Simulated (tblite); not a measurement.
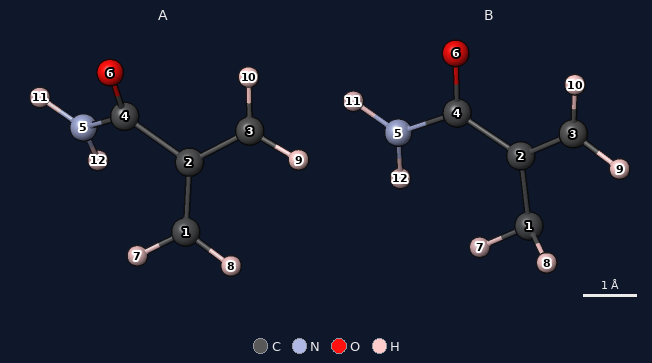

Two geometries of C4H6NO (multiplicity 2), drawn at one scale. One is the start of a relaxation, the other its converged end. A ball-and-stick model, seen at a tilt.

Theory: GFN2-xTB geometry optimisation, gas phase (tblite). 

Question: Which of the two is the end point?

Answer: Structure A is the relaxed one. The atom that moves furthest after the best rigid fit is O6 (0.68 Å). By element the largest moves are O 0.68 Å, H 0.62 Å, C 0.51 Å, N 0.26 Å. Among the contacts that change: C1–C2 1.485 → 1.377 Å, C4–O6 1.286 → 1.211 Å, C2–C3 1.318 → 1.377 Å, C4–N5 1.404 → 1.355 Å. Among the angles between lasting bonds that change: C2–C1–H8 105.7° → 120.4°, C2–C4–N5 125.0° → 114.6°, H7–C1–H8 107.8° → 117.2°. Groups turn about C2–C4 by about 40°. Over 78 geometry steps the energy falls by 1.219 eV. Cost: 0.31 s on 1 thread of Arm Neoverse V1, with other jobs on the host.
